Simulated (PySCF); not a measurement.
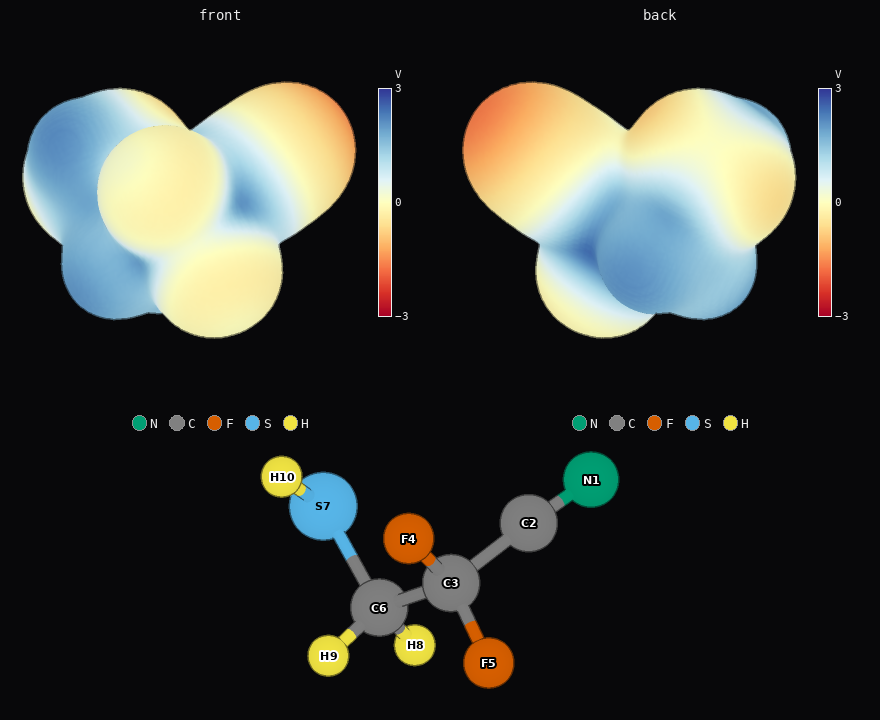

Figure 1: C$_{3}$H$_{3}$F$_{2}$NS (SMILES N#CC(F)(F)CS). The molecular electrostatic potential painted on the density surface at 0.004 e/bohr³, seen from the front and from behind; the colour scale runs from red (negative) to blue (positive). The bare structure is drawn below in the same view.

Geometry: PBE0-D3(BJ)/def2-SVP.

All numbers below come from PySCF, PBE0/pcSseg-1, SCF density, gas phase, non-relativistic.

```xyz
10

N     2.5572    0.1798   -1.0395
C     1.6288   -0.1033   -0.4141
C     0.4352   -0.5268    0.3594
F     0.5069    0.0086    1.5958
F     0.4785   -1.8689    0.4993
C    -0.8758   -0.1358   -0.2953
S    -1.0610    1.6438   -0.5370
H    -0.9270   -0.6001   -1.2904
H    -1.6838   -0.5590    0.3206
H    -1.0505    1.9589    0.7761
```

Q: Which sites attract a positive test charge, and which a negative one?

A: A positive charge is drawn to the negative regions and a negative charge to the positive ones. The most negative region (about −1.6 V) lies over N1, the most positive (about +2.2 V) over C2 and C3. N1 is a likely acceptor of a hydrogen bond.

Q: How polar is the molecule by this calculation?

A: Its dipole moment is 3.23 D.

Timing: the PBE0/pcSseg-1 NMR shielding run behind this (10 atoms in its input) took 24 s of wall time on one thread of Intel Xeon Platinum 8259CL, with a peak memory of 0.76 GiB. The host was shared, so the time is rough.
